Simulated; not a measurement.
# Work function of Mo₂NO₂ MXene monolayer

Mo₂NO₂ MXene monolayer between vacuum on both sides (PBE-D3(BJ), 12 × 12 k-points in the plane). The curve is the electrostatic potential energy of an electron, averaged over planes parallel to the surface; zero is the Fermi level.

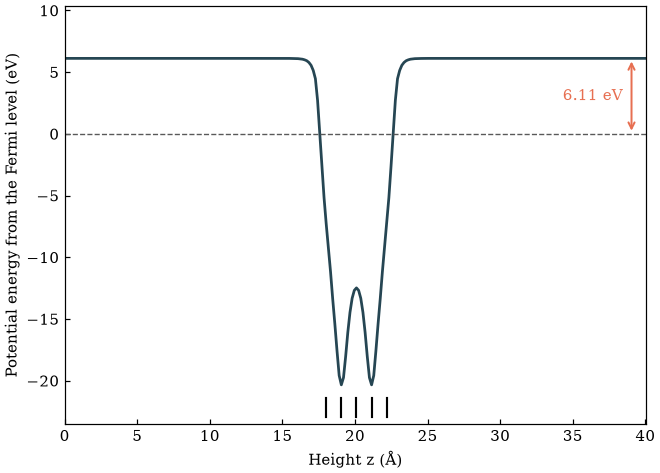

Away from the layers the potential is flat, and its height above the Fermi level is the work function: 6.11 eV on both faces. The ticks at the foot mark the five atomic layers, 4.2 Å from the first to the last. Near the atoms the curve depends on how their cores are smoothed; only its flat parts count here. The sheet is a model: the run doesn't tell whether it can be made.

Values given without a source come from calculations.

The run (cell relaxation, PBE-D3(BJ), spin-polarised, Mo2NO2, 5 atoms, k-mesh 12×12×1, cutoff 420 eV) took 47 s on 2 threads of AMD EPYC 9R45 (Zen 5), shared host.
